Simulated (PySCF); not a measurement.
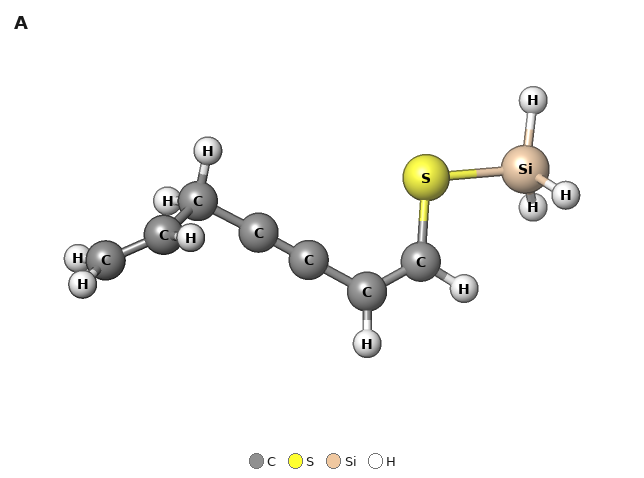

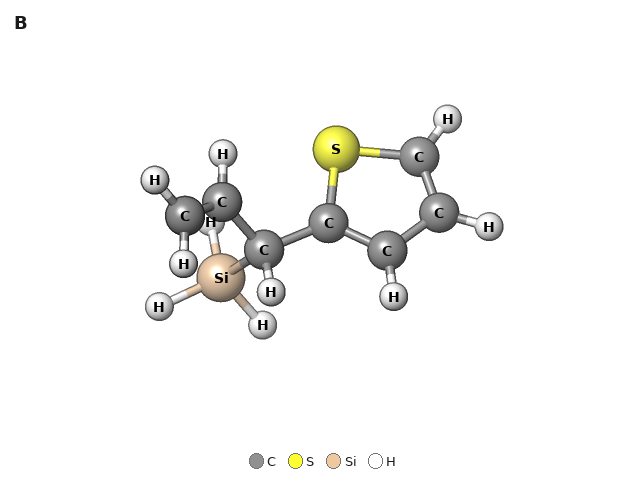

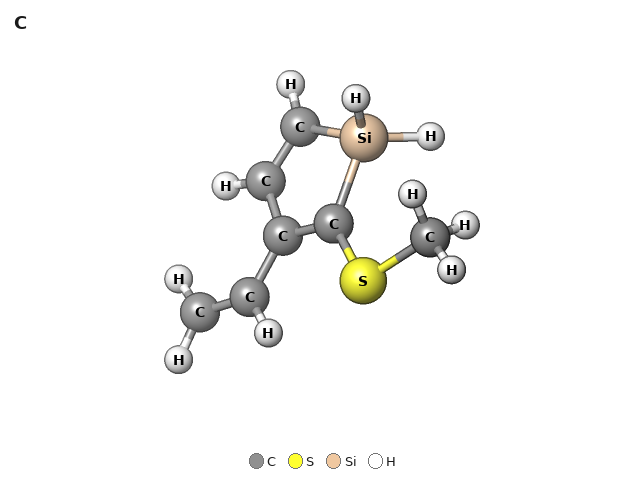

3 stationary structures of one formula. Geometries: GFN2-xTB. Electronic energies: PBE0/pcSseg-1 (PySCF 2.14.0), without zero-point energy. No frequency run is at hand to confirm each as a minimum. Each is one conformer, not always the lowest.

How are they related?

Answer. They are constitutional isomers of C7H10SSi: A `C=CCC#C/C=C\S[SiH3]`, B `C=C[C@@H]([SiH3])c1cccs1`, C `C=CC1=C(SC)[SiH2]C=C1`.

Which structure is the most stable?

Answer. B is lowest; C lies 8.5 kcal/mol above it, A lies 35.1 kcal/mol above it.

The geometry is semi-empirical. Around Si such bond lengths and angles can be off by a tenth of an ångström or more and by several degrees, and values that hang on the shape move with them.

Time and hardware: 3 timed runs behind this (PBE0/pcSseg-1 NMR shielding; inputs of 19 atoms) needed 80 s to 1.8 min of wall time each, on one thread of Arm Neoverse N1. The hosts were shared, so the times are rough.
